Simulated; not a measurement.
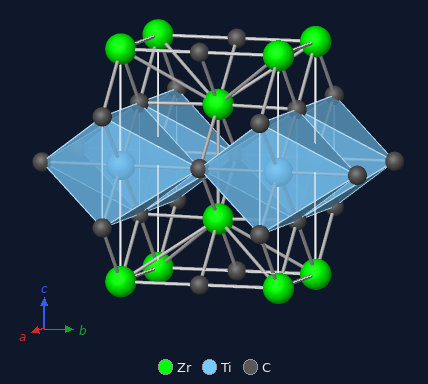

Polyhedral representation of a periodic structure, projected slightly off an axis. One conventional unit cell is outlined, and atoms on its boundary appear in each equivalent place. A few atoms beyond the faces are included.

Zr$_{3}$TiC$_{4}$, space group Pmmm (No. 47), a = 3.271 Å, b = 4.633 Å, c = 6.538 Å, α = 90.00°, β = 90.00°, γ = 90.00°. The cell started as a structure type filled with these elements by a generator (whether the compound takes this form wasn't checked). Earlier steps of the study, as a rule a relaxation of our own, may have changed the cell and positions, so they can lie some per cent off the listed ones. A calculation with the program used it as input.

This one geometry was computed with an electronic-structure code (DFT, plane waves, PAW) at three levels of theory: PBE, LDA and r2SCAN.

> Which level gives the highest pressure at this volume, and what does that say about its equilibrium volume?

Highest: PBE (0.0 GPa) and r2SCAN (0.1 GPa), which points to the largest equilibrium volume. Lowest, with the smallest volume: LDA (-10.3 GPa). Levels within 0.5 GPa of each other can't be told apart.

> How does the band gap change with the level of theory?

All levels give a metal.

> Collect the results in a table.

| level | cutoff (eV) | k-mesh of the run's cell | gap (eV) | pressure (GPa) |
| --- | --- | --- | --- | --- |
| PBE | 420 | 12×8×6 | metal | 0.0 |
| LDA | 420 | 12×8×6 | metal | -10.3 |
| r2SCAN | 500 | 12×8×6 | metal | 0.1 |

Gaps are taken on the k-mesh, the band path or extra points of each run.

Wall times with 8 atoms in the input: PBE single point, 59 s; LDA single point, 63 s; r2SCAN single point, 66 s. They ran on 4 threads of Intel Xeon Platinum 8259CL (Skylake/Cascade Lake). Launch command: `dft run input.yaml --threads 4 --pin off --max-ram 8192MiB --backend cpu --events-out ev --progress --plain --runs-dir out`. The times give a sense of scale, and aren't a controlled comparison. The hosts were shared, and the program was a development build.
